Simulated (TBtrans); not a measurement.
# Eigenchannels: two Zr atoms in a Sn chain

The transmission of two Zr atoms in a Sn chain is taken apart here into eigenchannels, independent ways through the junction (PBE in SIESTA and TBtrans, DZP basis). They are numbered by size at each energy, so that one number can stand for different waves at different energies. The atoms stand where they were built, without relaxation. Spin–orbit coupling is left out. Both spins are treated alike.

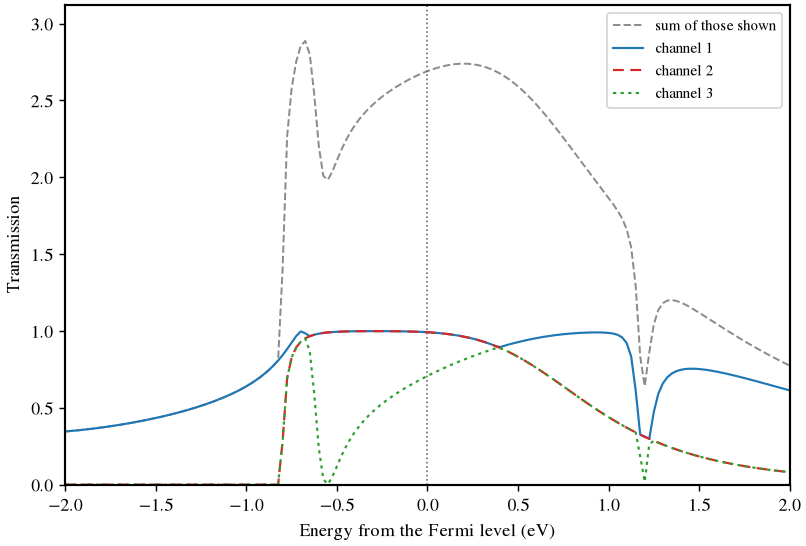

At the Fermi level channel 1, channel 2 and channel 3 pass 0.99, 0.99 and 0.71 of an electron wave for each spin. In this window channel 2 passes more than a tenth only between −0.80 and 1.85 eV. The leads are straight, evenly spaced chains, which a free chain of such atoms needn't be.

Values given without a source come from calculations.

Measured cost: 2.2 s on 2 MPI ranks of Arm Neoverse V2, shared host (TBtrans, transmission, PBE, ZrSn5, 12 atoms, k-mesh 1×1×2, basis DZP, transverse mesh 1×1). The earlier runs whose files it reads are not counted.
